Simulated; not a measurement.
**SbH3 (SMILES [H][Sb]([H])[H]): methods side by side**

SbH3 has 4 atoms, charge 0, and is taken as a singlet. As SMILES, `[H][Sb]([H])[H]`. The shape comes from GFN2-xTB, which is rough for such elements, and wasn't checked as a minimum.

Each level gives the vertical energy of the triplet above the singlet (eV). The values are calculated.

```csv
level,kind,program,value (eV),less FCI/STO-3G,CPU time (all runs)
HF/STO-3G,Hartree–Fock,unnamed code,7.24,-0.25,1.1 s
SVWN5/STO-3G,LDA,unnamed code,7.47,-0.02,7.8 s
revPBE/STO-3G,GGA,unnamed code,7.20,-0.29,20 s
PBE0/STO-3G,global hybrid,unnamed code,7.34,-0.15,17 s
HSE06/STO-3G,range-separated hybrid,unnamed code,7.35,-0.14,18 s
MP2/STO-3G,perturbation theory,unnamed code,7.52,+0.03,1.1 s
CCSD/STO-3G,coupled cluster or CI,unnamed code,7.54,+0.05,1.3 s
FCI/STO-3G,exact in the basis,unnamed code,7.49,0.00,1.5 s
```

FCI/STO-3G is exact within its basis and frozen core, so for wave-function methods in that basis the difference is their error; functionals converge differently with the basis, so for them it is only a difference. All-electron rows without a relativistic Hamiltonian named are non-relativistic. Spin-orbit coupling, which can split open shells on such heavy atoms by tenths of an eV, is left out. The values span 7.20 to 7.54 eV. A triplet this far above the singlet is often a Rydberg-like or dissociative state; sets without diffuse functions put Rydberg states too high. All rows use very small basis sets, so none should be taken for the real molecule's value. In the correlated wave-function rows the outer d shell of Sb is correlated, in sets not made for it. In so small a basis fixed costs decide the times, and correlated methods can beat functionals. CPU times are rough (shared hosts).

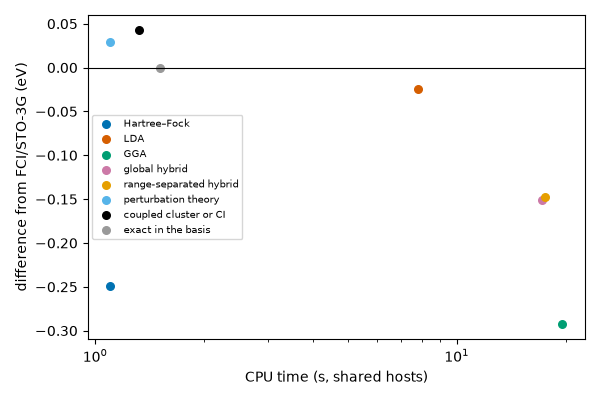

Difference from FCI/STO-3G against processor time, one point a level.

Hardware for the timed runs behind this: one thread of Arm Neoverse V1. The machines were shared, and the program was a development build.
